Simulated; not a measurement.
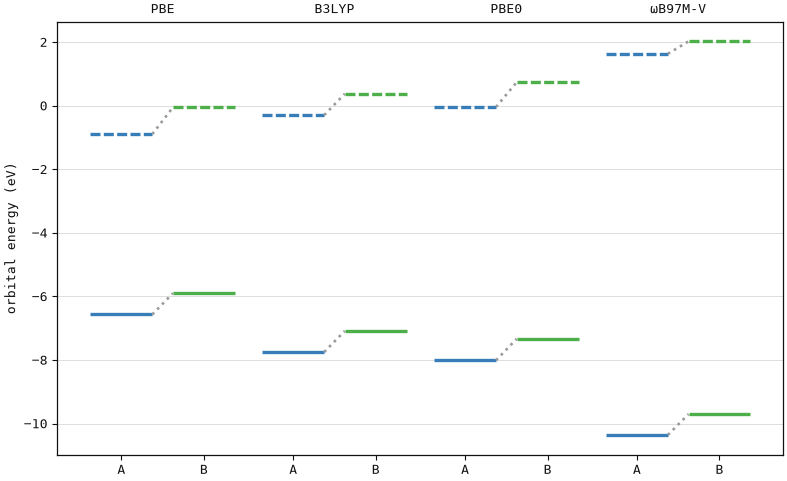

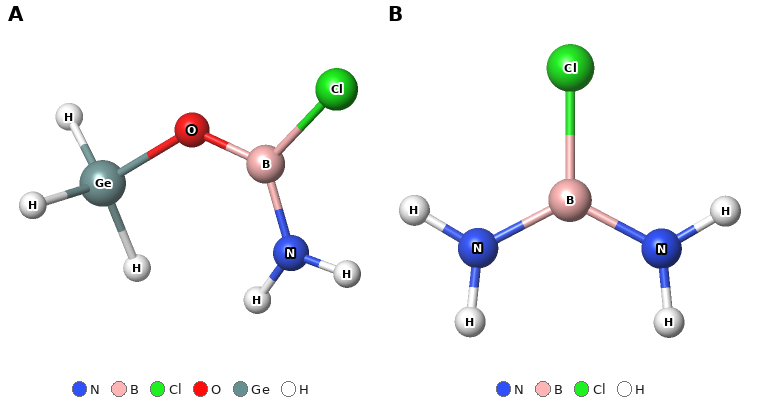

One change: A, BGeNH₅OCl (SMILES NB(Cl)[O][GeH3]), becomes B, BN₂H₄Cl (SMILES NB(N)Cl). GeH₃O (bound through O) on B is replaced by NH₂. HOMO (solid) and LUMO (dashed) computed in def2-TZVPP at PBE0-D4/def2-TZVP geometries, both minima by their frequencies, gas phase. Empty levels above zero depend strongly on the basis.

What does the change do to HOMO and LUMO?

Answer. PBE: the HOMO rises by 0.67 eV, the LUMO rises by 0.84 eV, and the separation goes from 5.67 to 5.85 eV. B3LYP: the HOMO rises by 0.66 eV, the LUMO rises by 0.67 eV, and the separation goes from 7.45 to 7.46 eV. PBE0: the HOMO rises by 0.68 eV, the LUMO rises by 0.78 eV, and the separation goes from 7.97 to 8.07 eV. ωB97M-V: the HOMO rises by 0.66 eV, the LUMO rises by 0.39 eV, and the separation goes from 11.99 to 11.73 eV.

Do the functionals agree on the effect?

Answer. They agree on the direction for both levels; the HOMO shift lies between 0.66 and 0.68 eV and the LUMO shift between 0.39 and 0.84 eV, while the separations themselves differ by up to 6.3 eV between functionals.

Known limits of this run: one conformer of each flexible molecule.
